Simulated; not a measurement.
# Scatterers in a linear Be chain, part 2 of 5

Wanted: T(E), conductance and thermopower of the chain with each of a few defects.

DFT PBE, plane waves, PAW; relaxation of a chain's period (the session's first sound run).

So far. Step 2 (Relaxation of atoms and period): The cell's length comes to 2.156 Å with no moment. That is +21 % against the start, more than a small adjustment.

## Step 3: The wire at its relaxed period

This step: DFT PBE, plane waves, PAW; channels and complex bands of a perfect chain.

At the relaxed period the Bloch states of the perfect chain are found at each energy: those that move forward count the open channels, and those that decay describe how a disturbance dies away inside the wire itself. An energy step of 0.035 eV is under the 0.039 eV that the program asks for its thermal average at 300 K.

Contents of input.yaml:

```yaml
crystal:
  lattice:
    - [7.5, 0.0, 0.0]
    - [0.0, 7.5, 0.0]
    - [0.0, 0.0, 2.1555388426]
  atoms:
    - { symbol: Be, position: [0.5, 0.5, 0.0] }
kpoints:
  mp_grid: { grid: [1, 1, 38] }
scf:
  occupations: { method: fermi_dirac, width: 0.05 }
hamiltonian:
  xc: pbe
output:
  transmission:
    e_range: [-2, 2]
    de: 0.035
    kmesh: [1, 1]
    reduced_basis: true
    leads: [[0, 0]]
```

Launch:

```sh
$ dft run input.yaml --threads 4 --pin off --max-ram 8192MiB --backend cpu --events-out ev --progress --plain --runs-dir out
```

Numbers of over 12 decimals in the logs are rounded to 6 here.

Output:

```text
[...]
Crystal: 1 atoms, lattice volume = 121.249 Å³
Basis set: ecut = 420 eV, 2351 PW (Γ)
Bands: 5, of which v1, the nominal top of the filled ones, is band 1 counted from 1 (0 counted from 0)
Symmetry: 16 space group operations
[...]
k-points: 20 of 38
[...]
SCF iter   1: F=—  HF=-90.395913 eV  |F-HF|=—  |Δ(HF+E_count)|=         —  Δρ=4.44e-3  dr2=4.25e-2  ethr=1.77e-3  ⟨swp⟩=5.2  Hψ=1087  notcnv=0
[...]
SCF iter   6: F=-90.385003 eV  HF=-90.385003 eV  |F-HF|=8.22e-10  |Δ(HF+E_count)|=   6.18e-8  Δρ=9.65e-7  dr2=1.73e-9  ethr=5.00e-9  ⟨swp⟩=3.4  Hψ=461  notcnv=0
SCF 1 converged in 6 iterations: F = -90.385003 eV  dr2 = 1.73e-9
[...]
transmission: 3 of 18 steps passed
transmission: 6 of 18 steps passed
[...]
transmission: 18 of 18 steps passed
Second SCF, for the conductance: iteration 1, dr2 1.645e-5 eV
Second SCF, for the conductance: iteration 2, dr2 1.526e-6 eV
Second SCF, for the conductance: iteration 3, dr2 1.948e-8 eV
transmission: 3 of 18 steps passed
transmission: 6 of 18 steps passed
[...]
transmission: 18 of 18 steps passed
SCF converged after 6 iterations
Free energy (F): -90.385003 eV
[...]
Internal energy: -90.383403 eV  (E = F + TS)
E sigma→0 (E₀):  -90.384203 eV
Entropy (-TS):   -0.001600 eV (-1.600 meV/atom)
Fermi energy:    -2.366665 eV
[...]
--- Band table (eV; the first three rows and the last of 20) ---
[...]
--- Transmission ---
  basis      : 497 plane waves across, 3 finite elements along
  points     : 1, standing for a mesh of 1 x 1
  filling    : by a second SCF (3 iterations) under fermi_dirac of width 0.025852 eV on a mesh of 1 x 1 x 49, whose Fermi level is -2.344933 eV
  energies   : 115 from -2.000000 to 1.990000 eV about the Fermi level, 0.035000 eV apart; the leads are filled to 0.000000 eV, and channels, transmission and decay are at -0.005000 eV
  crystal 0  : Be1, at the sites [0, 0], period 2.1555 Å: whole cells are its period
    offset         : up to 0.0000 Å between an atom of the period and one for which it stands
    filled         : 0.1 meV over the level at which it is neutral
    channels       : 0.000000e0 a spin
    conductance    : 1.9499e11 S/m² at 300 K; may be off by some 0.4 % by where its bands' edges are placed, 0.1 % from the distance to neutral
    slowest decay  : 0.1316 /Å at (0.0000, 0.0000)
```

It took 13 s on 4 threads of Arm Neoverse V1, shared host; peak memory 0.35 GiB; 40 s of CPU time.

Numbers from this step:

* channels at the energy nearest the Fermi level, one spin: 0
* conductance of the lead as this run defines it: 0.001416 G₀
* slowest decay in the lead at the energy nearest the Fermi level: 0.1316 Å⁻¹
* band gap: 0.3979 eV

The open channels of the lead, one spin by energy, zero at the Fermi level:

```csv
energy (eV),"open channels of the lead, one spin"
-2.0000,1
-1.7550,1
-1.5100,1
-1.2650,1
-0.9850,1
-0.7400,1
-0.4950,1
-0.2500,1
-0.0050,0
0.2400,2
0.4850,2
0.7650,2
1.0100,2
1.2550,2
1.5000,2
1.7450,2
```

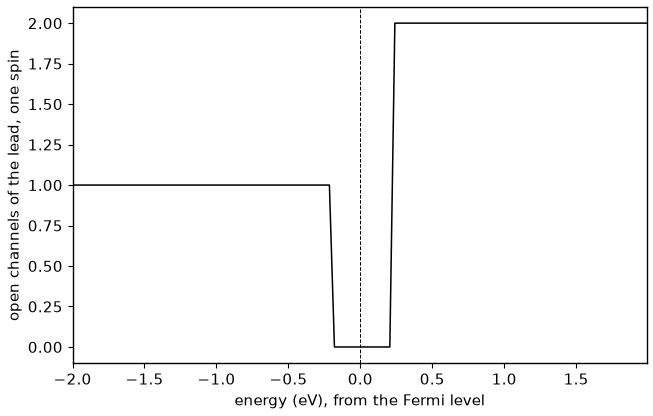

Open channels of the lead, one spin against energy.

The slowest values at each energy, most degenerate partners merged, listed up to 1.5 1/Å. The Im kz of the slowest decaying states by energy, zero at the Fermi level:

```csv
energy (eV),decay 1 (Å⁻¹),decay 2 (Å⁻¹),decay 3 (Å⁻¹),decay 4 (Å⁻¹)
-2.000,0.772,1.12,1.25,1.41
-1.510,0.681,1.06,1.20,1.37
-0.985,0.568,0.993,1.14,1.32
-0.495,0.437,0.922,1.08,1.27
-0.005,0.132,0.242,0.845,1.02
0.485,0.237,0.761,0.951,1.16
1.010,0.290,0.658,0.876,1.10
1.500,0.316,0.545,0.799,1.04
```

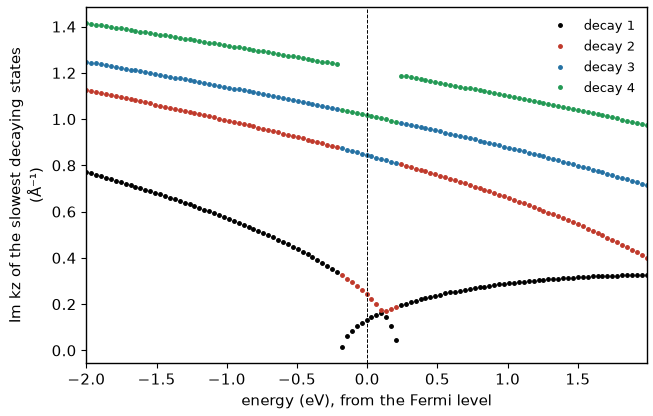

Im kz of the slowest decaying states against energy.

By hand: the program gives 1.9499 × 10^11 S/m² over the cell's cross-section of 56.25 Å² = 5.625 × 10^-19 m², so one cell conducts 1.097 × 10^-7 S. Divided by G0 = 2e²/h = 7.748 × 10^-5 S this is 0.00142 G0, a resistance of 9117 kΩ.

At the computed energy nearest the Fermi level there are 0 channels a spin, and the thermal average gives 0.00142 G₀; the gap is 0.40 eV.

## Step 4: Relaxing the junction, 18 atoms, spin none, defect HH set into the chain

This step: DFT PBE, plane waves, PAW; relaxation of a junction in a chain, ends held.

System of this step: linear Be chain, HH set into the chain. The cell holds 18 atoms: 16 Be and 2 H. Its edges and angles: a = 7.500 Å, b = 7.500 Å, c = 35.966 Å, α = 90.0°, β = 90.0°, γ = 90.0°. Regions: held atoms, 7 atoms (7 Be); free atoms, 11 atoms (9 Be and 2 H). Vacuum lies along a and b. The structure's axis is c.

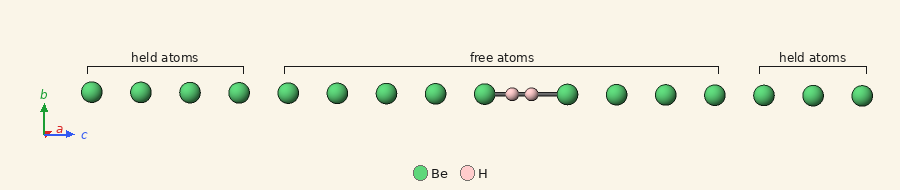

The cell of this step (beryllium green, hydrogen pink).

11 atoms at the defect are free to relax, while 7 stay where the perfect chain has them, so that the ends still repeat as a lead.

Contents of input.yaml:

```yaml
crystal:
  lattice:
    - [7.5, 0.0, 0.0]
    - [0.0, 7.5, 0.0]
    - [0.0, 0.0, 35.9660214809]
  atoms:
    - { symbol: Be, position: [0.5, 0.5, 0.0] }
    - { symbol: Be, position: [0.5, 0.5, 0.059932646] }
    - { symbol: Be, position: [0.5, 0.5, 0.119865293] }
    - { symbol: Be, position: [0.5, 0.5, 0.179797939] }
    - { symbol: Be, position: [0.5, 0.5, 0.239730585] }
    - { symbol: Be, position: [0.5, 0.5, 0.299663231] }
    - { symbol: Be, position: [0.5, 0.5, 0.359595878] }
    - { symbol: Be, position: [0.5, 0.5, 0.419528524] }
    - { symbol: Be, position: [0.5, 0.5, 0.47946117] }
    - { symbol: Be, position: [0.5, 0.5, 0.580471476] }
    - { symbol: Be, position: [0.5, 0.5, 0.640404122] }
    - { symbol: Be, position: [0.5, 0.5, 0.700336769] }
    - { symbol: Be, position: [0.5, 0.5, 0.760269415] }
    - { symbol: Be, position: [0.5, 0.5, 0.820202061] }
    - { symbol: Be, position: [0.5, 0.5, 0.880134707] }
    - { symbol: Be, position: [0.5, 0.5, 0.940067354] }
    - { symbol: H, position: [0.5, 0.5, 0.513006721] }
    - { symbol: H, position: [0.5, 0.5, 0.536640138] }
kpoints:
  mp_grid: { grid: [1, 1, 2] }
scf:
  occupations: { method: fermi_dirac, width: 0.05 }
hamiltonian:
  xc: pbe
relax:
  constraints: [{ sites: [0, 1, 2, 3, 13, 14, 15] }]
  f_tol: 0.03
  max_steps: 40
```

Output:

```text
[...]
Crystal: 18 atoms, lattice volume = 2023.089 Å³
Basis set: ecut = 420 eV, 39577 PW (Γ), exchange–correlation on 108×108×486 points (8 copies of the dense FFT grid, shifted against one another)
Bands: 35, of which v1, the nominal top of the filled ones, is band 17 counted from 1 (16 counted from 0)
Symmetry: 8 space group operations
[...]
k-points: 2
[...]
SCF iter   1: F=—  HF=-1476.265222 eV  |F-HF|=—  |Δ(HF+E_count)|=         —  Δρ=5.48e-3  dr2=1.13e0  ethr=1.77e-3  ⟨swp⟩=19.5  Hψ=668  notcnv=0  defer=2
[...]
SCF iter   9: F=-1475.959055 eV  HF=-1475.959069 eV  |F-HF|=1.45e-5  |Δ(HF+E_count)|=   7.82e-6  Δρ=9.41e-6  dr2=1.67e-5  ethr=6.62e-8  ⟨swp⟩=6.0  Hψ=215  notcnv=0
SCF 1 converged in 9 iterations: F = -1475.959055 eV  dr2 = 1.67e-5
[...]
relax step   1: F+E_penalty+E_count = -1475.95905496 eV  Δ(F+E_penalty+E_count) = +0.000e0 eV  max|allowed force component| = 5.646e0 eV/Å  Δτ_max = 0.0000 Å  (9 SCF iters, dr2 threshold 2.25e-5 eV, accepted)
[...]
SCF iter   7: F=-1477.255411 eV  HF=-1477.255467 eV  |F-HF|=5.66e-5  |Δ(HF+E_count)|=   3.39e-5  Δρ=1.44e-5  dr2=6.26e-5  ethr=2.94e-7  ⟨swp⟩=3.0  Hψ=237  notcnv=0
SCF 2 converged in 7 iterations: F = -1477.255411 eV  dr2 = 6.26e-5
[...]
relax step   2: F+E_penalty+E_count = -1477.25541074 eV  Δ(F+E_penalty+E_count) = -1.296e0 eV  max|allowed force component| = 3.346e0 eV/Å  Δτ_max = 0.1998 Å  (7 SCF iters, dr2 threshold 1.00e-4 eV, accepted)
[...]
SCF iter   7: F=-1477.831109 eV  HF=-1477.831117 eV  |F-HF|=7.76e-6  |Δ(HF+E_count)|=   9.66e-6  Δρ=7.61e-6  dr2=9.33e-6  ethr=1.69e-7  ⟨swp⟩=4.5  Hψ=168  notcnv=0
SCF 3 converged in 7 iterations: F = -1477.831109 eV  dr2 = 9.33e-6
[...]
relax step   3: F+E_penalty+E_count = -1477.83110898 eV  Δ(F+E_penalty+E_count) = -5.757e-1 eV  max|allowed force component| = 1.368e0 eV/Å  Δτ_max = 0.1949 Å  (7 SCF iters, dr2 threshold 1.00e-4 eV, accepted)
[...]
relax step   4: F+E_penalty+E_count = -1478.08333730 eV  Δ(F+E_penalty+E_count) = -2.522e-1 eV  max|allowed force component| = 1.779e-1 eV/Å  Δτ_max = 0.1975 Å  (6 SCF iters, dr2 threshold 1.00e-4 eV, accepted)
[...]
relax step   5: F+E_penalty+E_count = -1478.09604517 eV  Δ(F+E_penalty+E_count) = -1.271e-2 eV  max|allowed force component| = 1.112e-1 eV/Å  Δτ_max = 0.0349 Å  (7 SCF iters, dr2 threshold 1.98e-6 eV, accepted)
SCF iter   1: F=—  HF=-1478.100623 eV  |F-HF|=—  |Δ(HF+E_count)|=         —  Δρ=6.58e-4  dr2=6.55e-3  ethr=2.02e-4  ⟨swp⟩=2.5  Hψ=170  notcnv=0  defer=4
[...]
SCF iter   9: F=-1478.100644 eV  HF=-1478.100644 eV  |F-HF|=8.66e-8  |Δ(HF+E_count)|=   5.21e-8  Δρ=4.94e-7  dr2=9.33e-8  ethr=2.94e-10  ⟨swp⟩=3.0  Hψ=226  notcnv=0
SCF 6 converged in 9 iterations: F = -1478.100644 eV  dr2 = 9.33e-8
[...]
relax step   6: F+E_penalty+E_count = -1478.10064392 eV  Δ(F+E_penalty+E_count) = -4.599e-3 eV  max|allowed force component| = 7.198e-3 eV/Å  Δτ_max = 0.0294 Å  (9 SCF iters, accepted)
SCF converged after 9 iterations
Free energy (F): -1478.100644 eV
[...]
Internal energy: -1478.076644 eV  (E = F + TS)
E sigma→0 (E₀):  -1478.088644 eV
Entropy (-TS):   -0.024000 eV (-1.333 meV/atom)
Fermi energy:    -2.491692 eV
[...]
--- Forces (eV/Å), atoms counted from 1 ---
  atom   1  Be     0.00000000     0.00000000    -0.00007536
  atom   2  Be     0.00000000     0.00000000    -0.00189792
  atom   3  Be     0.00000000     0.00000000    -0.00410067
  atom   4  Be     0.00000000     0.00000000    -0.55933706
  atom   5  Be    -0.00000000     0.00000000    -0.00070557
  atom   6  Be     0.00000000     0.00000000    -0.00214975
  atom   7  Be    -0.00000000     0.00000000    -0.00412983
  atom   8  Be     0.00000000     0.00000000    -0.00139109
  atom   9  Be    -0.00000000     0.00000000    -0.00701012
  atom  10  Be    -0.00000000     0.00000000     0.00719832
  atom  11  Be    -0.00000000     0.00000000     0.00100725
  atom  12  Be     0.00000000     0.00000000     0.00185048
  atom  13  Be     0.00000000     0.00000000     0.00090204
  atom  14  Be     0.00000000     0.00000000     0.56169005
  atom  15  Be     0.00000000     0.00000000     0.00401950
  atom  16  Be    -0.00000000     0.00000000     0.00176496
  atom  17  H      0.00000000     0.00000000    -0.00132775
  atom  18  H      0.00000000     0.00000000     0.00368233
  max |Σ_I F_I| component: 1.02e-5 eV/Å
--- Relaxed structure (6 steps of the walk, 6 accepted, 0 SCFs on fresh bases) ---
  F+E_penalty+E_count = -1478.10064392 eV   max|allowed force component| = 7.198e-3 eV/Å
  atoms:
    - { symbol: Be, position: [0.5, 0.5, 0.0] }
    - { symbol: Be, position: [0.5, 0.5, 0.059933] }
    - { symbol: Be, position: [0.5, 0.5, 0.119865] }
    - { symbol: Be, position: [0.5, 0.5, 0.179797939] }
    - { symbol: Be, position: [0.5, 0.5, 0.237415] }
    - { symbol: Be, position: [0.5, 0.5, 0.295045] }
    - { symbol: Be, position: [0.5, 0.5, 0.352663] }
    - { symbol: Be, position: [0.5, 0.5, 0.410184] }
    - { symbol: Be, position: [0.5, 0.5, 0.467324] }
    - { symbol: Be, position: [0.5, 0.5, 0.590316] }
    - { symbol: Be, position: [0.5, 0.5, 0.647462] }
    - { symbol: Be, position: [0.5, 0.5, 0.704987] }
    - { symbol: Be, position: [0.5, 0.5, 0.762594] }
    - { symbol: Be, position: [0.5, 0.5, 0.820202] }
    - { symbol: Be, position: [0.5, 0.5, 0.880135] }
    - { symbol: Be, position: [0.5, 0.5, 0.940067] }
    - { symbol: H, position: [0.5, 0.5, 0.504040] }
    - { symbol: H, position: [0.5, 0.5, 0.553598] }
```

Run time: 20 s. Hardware: 4 threads; peak memory 1.6 GiB.

Step by step:

```csv
step,energy less that of the first step (eV),largest force component (eV/Å)
1,0.0000,5.6457
2,-1.2964,3.3461
3,-1.8721,1.3682
4,-2.1243,0.1779
5,-2.1370,0.1112
6,-2.1416,0.0072
```

Forces are held to the 8 operations that the run works with; a distortion that breaks them can't arise in this run.

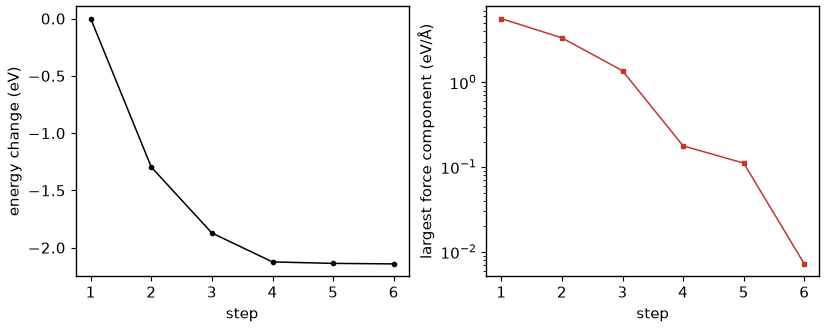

Energy and largest force along the relaxation.

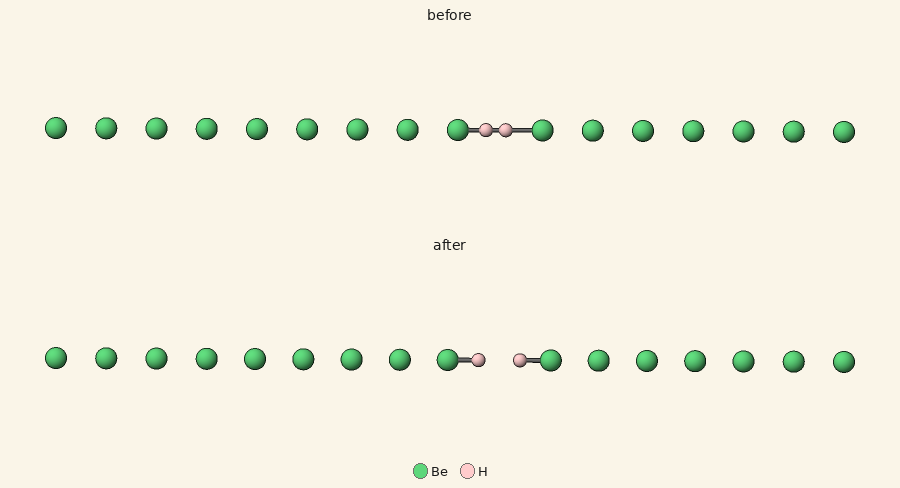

The structure before and after the relaxation, drawn at the same scale.

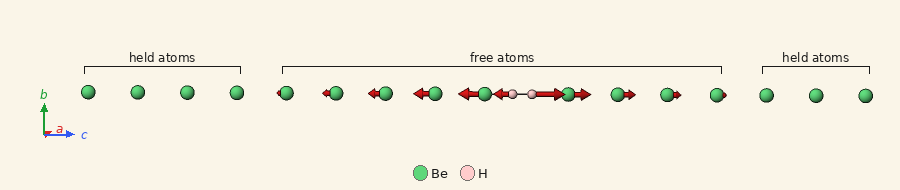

Displacements in the relaxation, exaggerated; the longest in the cell stands for 0.61 Å.

The atoms that moved most (Å):

```csv
atom,dx,dy,dz,length
H18,0.000,0.000,0.610,0.610
Be9,0.000,0.000,-0.437,0.437
Be10,0.000,0.000,0.354,0.354
Be8,0.000,0.000,-0.336,0.336
H17,0.000,0.000,-0.323,0.323
Be11,0.000,0.000,0.254,0.254
Be7,0.000,0.000,-0.249,0.249
Be12,0.000,0.000,0.167,0.167
```

Numbers from this step:

```yaml
energy_at_zero_smearing: -1478.0886 eV
```

The largest force component on a free atom ends at 0.007 eV/Å, under the limit of 0.03. The first H ends nearest to Be at 1.32 Å.

(Part 2 of 5 ends here.)

[Logs are printed without paths, hosts, clocks, repeated set-up lines and the standing remarks that a program may print on its own settings, such as how far it seeks lower states.]

[Hosts, paths, dates, database ids (printed as entryN), source tags and the programs' standing remarks are cut or masked in the printed files.]
